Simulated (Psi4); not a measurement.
# H2Mg (MgH2) at PBE0/6-31G(d) (spherical functions, sweep point 4)

Aim: the energy change on altering one bond length of H2Mg (MgH2) at PBE0/6-31G* (spherical functions, sweep point 4), from 2 runs. 

The results are computed with Psi4 1.11.

## Step 1: The structure to begin with

H2Mg: 3 atoms, total charge 0, spin state singlet. As SMILES, `[H][Mg][H]`. Geometry: a GFN2-xTB relaxation, a rough one for these elements and not checked as a minimum.

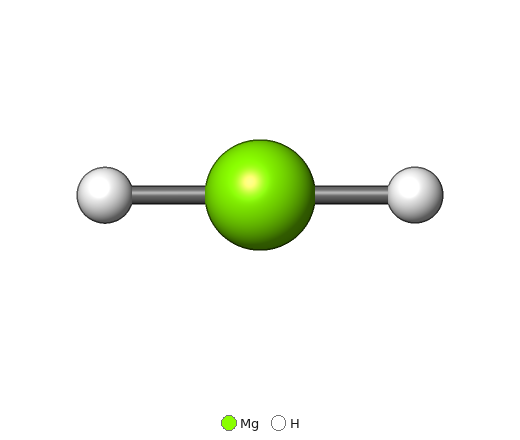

Viewed from a chosen angle; magnesium green, hydrogen white.

## Step 2: The energy at PBE0/6-31G(d) (spherical functions, sweep point 4)

The input, h2mg.dat:

```
memory 1.6 GB

molecule molecule1 {
  0 1
  Mg     0.000850     0.000480     0.000960
  H     -0.017730    -0.021700     1.630720
  H      0.016880     0.021220    -1.631680
  units angstrom
  symmetry c1
}

set reference rks
set puream true
set scf_type pk
set dft_radial_points 99
set dft_spherical_points 590

energy_value, wavefunction = energy("pbe0/6-31G*", return_wfn=True)
print_variables()
```

Launch:

```bash
$ psi4 h2mg.dat h2mg.out -n 1
```

h2mg.out, cut to the lines that bear on the results:

```text
[...]
  Running in c1 symmetry.
[...]
  Nuclear repulsion =    7.946907075330554
[...]
  Multiplicity = 1
[...]
  Nalpha       = 7
  Nbeta        = 7
[...]
    Number of basis functions: 22
[...]
   @RKS iter   1:  -201.07603632307081   -3.43816e-01   7.28255e-03 ADIIS/DIIS
[...]
   @RKS iter   5:  -201.10332839779505   -2.65339e-09   4.38701e-07 DIIS
[...]
    Orbital Energies [Eh]
    ---------------------
    Doubly Occupied:
       1A    -46.908523     2A     -3.146047     3A     -1.870132
       4A     -1.870132     5A     -1.862904     6A     -0.318788
       7A     -0.267126
[...]
  @RKS Final Energy:  -201.10332839779505
   => Energetics <=
    Nuclear Repulsion Energy =              7.9469070753305537
    One-Electron Energy =                -296.4308731298415296
    Two-Electron Energy =                 100.3168188554746223
    DFT Exchange-Correlation Energy =     -12.9361811987586925
    Empirical Dispersion Energy =           0.0000000000000000
    VV10 Nonlocal Energy =                  0.0000000000000000
    Total Energy =                       -201.1033283977950532
[...]
 Multipole Moments:
 ------------------------------------------------------------------------------------
     Multipole            Electronic (a.u.)      Nuclear  (a.u.)        Total (a.u.)
 ------------------------------------------------------------------------------------
 L = 1.  Multiply by 2.5417464519 to convert [e a0] to [Debye]
 Dipole X            :         -0.0051732            0.0025309           -0.0026423
 Dipole Y            :          0.0046292           -0.0024891            0.0021402
 Dipole Z            :          0.0000000           -0.0000000            0.0000000
 Magnitude           :                                                    0.0034003
[...]
```

Wall time 2 s (1 thread of AMD EPYC 9R45 (Zen 5), shared host); peak memory 0.31 GiB.

## Step 3: The distorted shape, same level

The input, h2mg.inp:

```
memory 1.6 GB

molecule m {
  0 1
  Mg     0.015714     0.018224    -1.302818
  H     -0.017730    -0.021700     1.630720
  H      0.031744     0.038964    -2.935458
  symmetry c1
}

set basis 6-31G*
set reference rks
set puream true
set scf_type pk
set dft_radial_points 99
set dft_spherical_points 590

energy("pbe0")
print_variables()
```

Launch:

```bash
$ psi4 -i h2mg.inp -o h2mg.out -n 1
```

h2mg.out, cut to the lines that bear on the results:

```text
[...]
  Running in c1 symmetry.
[...]
  Nuclear repulsion =    6.169179763085853
[...]
  Multiplicity = 1
[...]
  Nalpha       = 7
  Nbeta        = 7
[...]
    Number of basis functions: 22
[...]
   @RKS iter   1:  -200.98917606771505   -3.21236e-01   7.20111e-03 ADIIS/DIIS
[...]
   @RKS iter   7:  -201.02542964041896   -2.47232e-08   4.60346e-07 DIIS
[...]
    Orbital Energies [Eh]
    ---------------------
    Doubly Occupied:
       1A    -46.982801     2A     -3.209370     3A     -1.933091
       4A     -1.933091     5A     -1.926982     6A     -0.329145
       7A     -0.217695
[...]
  @RKS Final Energy:  -201.02542964041896
   => Energetics <=
    Nuclear Repulsion Energy =              6.1691797630858529
    One-Electron Energy =                -292.2080862547521178
    Two-Electron Energy =                  97.8556212947422210
    DFT Exchange-Correlation Energy =     -12.8421444434949521
    Empirical Dispersion Energy =           0.0000000000000000
    VV10 Nonlocal Energy =                  0.0000000000000000
    Total Energy =                       -201.0254296404189915
[...]
 Multipole Moments:
 ------------------------------------------------------------------------------------
     Multipole            Electronic (a.u.)      Nuclear  (a.u.)        Total (a.u.)
 ------------------------------------------------------------------------------------
 L = 1.  Multiply by 2.5417464519 to convert [e a0] to [Debye]
 Dipole X            :         -0.0394179            0.0212998           -0.0181181
 Dipole Y            :         -2.0890231            1.1243174           -0.9647056
 Dipole Z            :         -0.0000000            0.0000000           -0.0000000
 Magnitude           :                                                    0.9648757
[...]
```

Run time: 2.3 s. Hardware: 1 thread of AMD EPYC 9R45 (Zen 5), shared host; peak memory 0.31 GiB.

## Step 4: Summary of results

Level: PBE0/6-31G* (spherical functions, sweep point 4).

| quantity | value |
| --- | --- |
| first shape: total energy | -201.10333 Eh |
| first shape: dipole moment | 0.01 D |
| first shape: HOMO energy | -7.27 eV |
| first shape: LUMO energy | -0.55 eV |
| first shape: HOMO–LUMO gap | 6.72 eV |
| distorted shape: total energy | -201.02543 Eh |
| distorted shape: dipole moment | 2.45 D |
| distorted shape: HOMO energy | -5.92 eV |
| distorted shape: LUMO energy | -1.97 eV |
| distorted shape: HOMO–LUMO gap | 3.95 eV |
| energy change with the Mg1–H2 bond stretched from 1.630 to 2.934 Å | 2.120 eV |

In words: One bond (distorted shape) is far stretched, which a spin-restricted single reference describes badly; a broken-symmetry solution may lie lower. With the Mg1–H2 bond stretched from 1.630 to 2.934 Å the energy rises by 2.12 eV (49 kcal/mol). The first shape isn't relaxed at this level, so the change isn't measured from a minimum. A restricted reference can't describe the breaking bond well at this length.
